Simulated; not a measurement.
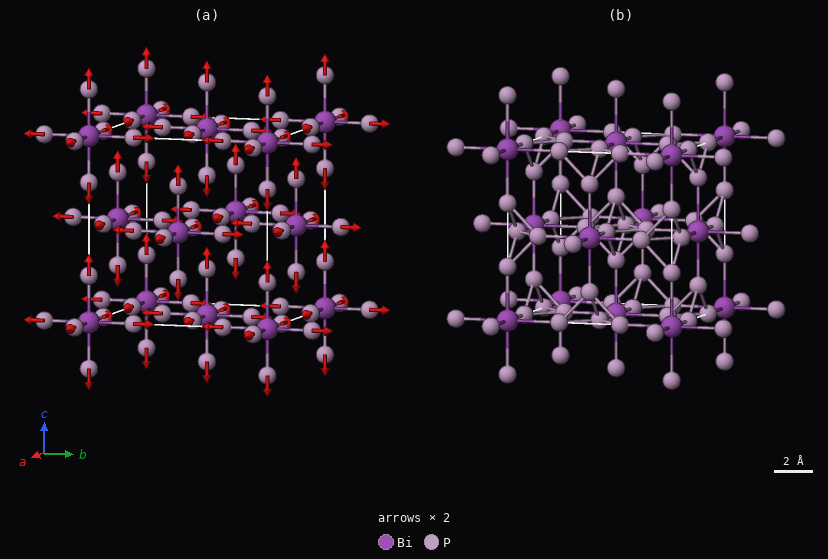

The structure of a crystal of BiP6 (a generated structure, set up in Fm-3m) (coarse preliminary run) before (left) and after (right) a relaxation, at one scale. The red arrows give the displacements (the part carried along by the change of the cell is left out), magnified 2 times.

A ball-and-stick model of the conventional cell (4 times the calculation's cell), seen slightly off an axis. Lengths and directions refer to the drawn axes.

Theory: DFT PBE, scalar-relativistic, plane waves, PAW.

Input
```yaml
crystal:
  lattice:
    - [0.0, 5.03421938, 5.03421938]
    - [5.03421938, 0.0, 5.03421938]
    - [5.03421938, 5.03421938, 0.0]
  atoms:
    - { symbol: Bi, position: [0.0, 0.0, 0.0] }
    - { symbol: P, position: [0.75, 0.25, 0.25] }
    - { symbol: P, position: [0.25, 0.75, 0.75] }
    - { symbol: P, position: [0.25, 0.75, 0.25] }
    - { symbol: P, position: [0.75, 0.25, 0.75] }
    - { symbol: P, position: [0.25, 0.25, 0.75] }
    - { symbol: P, position: [0.75, 0.75, 0.25] }
basis:
  ecutwfc: 420
kpoints:
  mp_grid: { grid: [4, 4, 4] }
hamiltonian:
  xc: pbe
scf:
  occupations: { method: gaussian, width: 0.1 }
  lower_state_search: "off"
output:
  forces: true
  stress: true
  eigenvalues: true
relax:
  adjacent_minimum: "off"
  f_tol: 0.04
  max_steps: 70
  cell: { stress_tol: 0.4 }
```

Run as
```bash
dft run input.yaml --threads 1 --pin off --max-ram 2048MiB --backend cpu --events-out ev --progress --plain --runs-dir out
```

Summarise the run.

After 6 accepted moves (8 points after the start) the energy has fallen by 1364 meV per atom. Largest force component: 2.3 eV/Å at the start, 0.015 eV/Å at the end. Pressure: −1.03 GPa at the start and −0.01 GPa at the end. The line search rejected the trial step at point 4 of the run, counted from 0. The SCF was repeated once at an unchanged geometry on a basis and grid sized afresh for the cell, which shifted the energy by 0.4 meV per atom at most. The largest moves relative to the cell, 0.60 Å, are those of P2, P3, P4, P5, P6 and P7. P4 goes along +b. Bi stays in place. The drawn cell changes as follows: a = b = c 10.068 → 9.258 Å (−8.1 %); the volume changes by −22.3 %. Some distances before and after: P2–P4 3.560 → 2.424 Å, Bi1–P2 2.517 → 2.915 Å. New near contacts form: P2–P4 (3.56 → 2.42 Å), P2–P5 (3.56 → 2.42 Å), P2–P6 (3.56 → 2.42 Å), P2–P7 (3.56 → 2.42 Å). The space group stays Fm-3m (No. 225).

Run time: the PBE cell relaxation behind this (7 atoms in its input) took 30 s on one thread of Arm Neoverse V2, with a peak memory of 0.46 GiB. The host was shared with other jobs. The program was a development build.
